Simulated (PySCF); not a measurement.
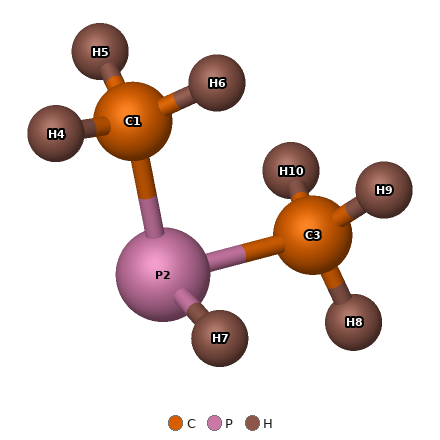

C₂H₇P (dimethylphosphine), SMILES CPC. Vertical core-electron binding energies by ΔSCF (SCAN, pcX-2 on the ionised atom, pcseg-1 elsewhere, spin-free X2C; PySCF 2.14.0, at a PBE0-D3(BJ)/def2-SVP geometry (no frequency check)), gas phase, against the vacuum level. One atom of each kind was ionised; within a panel, areas follow the number of like atoms and 2j + 1 (2p levels are split by first-order spin-orbit coupling, an approximation), each panel is scaled alone, Gaussians of 0.4 eV full width. Only the regions named are shown.

Question: Predict the P 2p and C 1s photoelectron lines.

Answer:
| level | atoms | binding energy (eV) |
| --- | --- | --- |
| P 2p1/2 | P2 | 137.1 |
| P 2p3/2 | P2 | 136.2 |
| C 1s | C1, C3 | 290.6 |

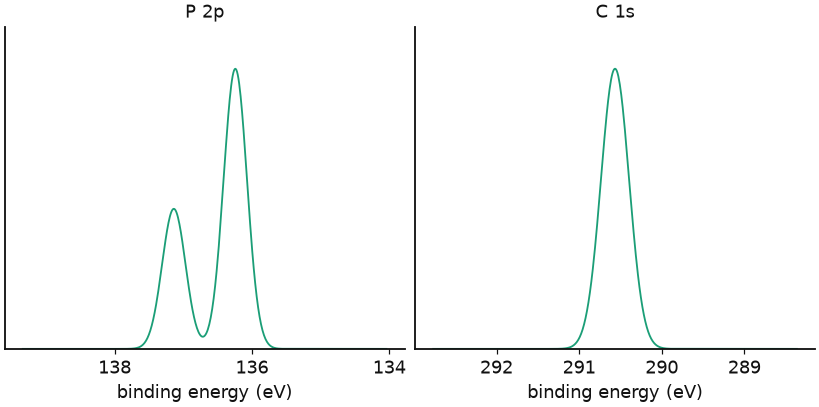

The PySCF run behind this (10 atoms in its input) took 9.5 s on one thread of AMD EPYC 7R43, with a peak memory of 0.45 GiB. The host was shared with other jobs.
